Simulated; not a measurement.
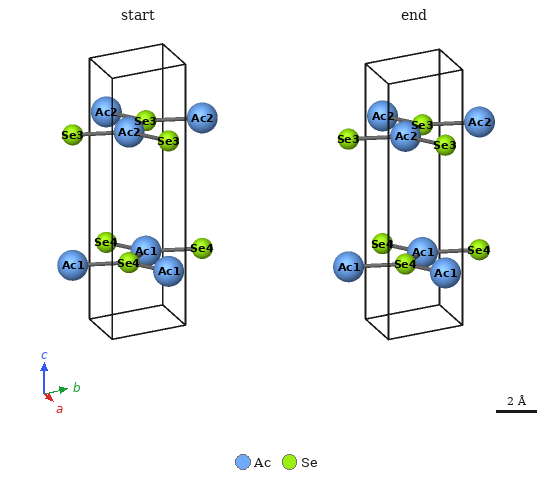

The structure of a crystal of AcSe (built on the hBN type) (coarse preliminary run) before (left) and after (right) a relaxation, at one scale.

A ball-and-stick model of the cell of the calculation, seen slightly off an axis.

Case: volume 74.488 Å^3/atom.

All numbers below come from DFT PBEsol, scalar-relativistic, plane waves, PAW. (plane-wave cutoff 600 eV; k-point mesh 4 × 4 × 2; occupations gaussian; smearing width 0.05 eV; no spin polarisation; cell relaxed at fixed volume; force threshold 0.04 eV/Å; at most 40 steps)

Describe what moved and what it gained.

Answer. No atom moves by more than 0.005 Å relative to the cell. The drawn cell changes at constant volume: a = b 5.057 → 5.111 Å (+1.1 %), c 13.453 → 13.169 Å (−2.1 %). Some distances before and after: Ac1–Se4 2.920 → 2.951 Å. The space group stays P6_3/mmc (No. 194). The energy falls by 6.4 meV per atom in 1 accepted move (2 points after the start). All forces vanish by symmetry, so only the cell relaxes. Pressure: 0.00 GPa at the start and −0.66 GPa at the end. The SCF was repeated once at an unchanged geometry on a basis and grid sized afresh for the cell, which shifted the energy by less than 0.05 meV per atom at most. The run took about 50 core-seconds on a shared host.
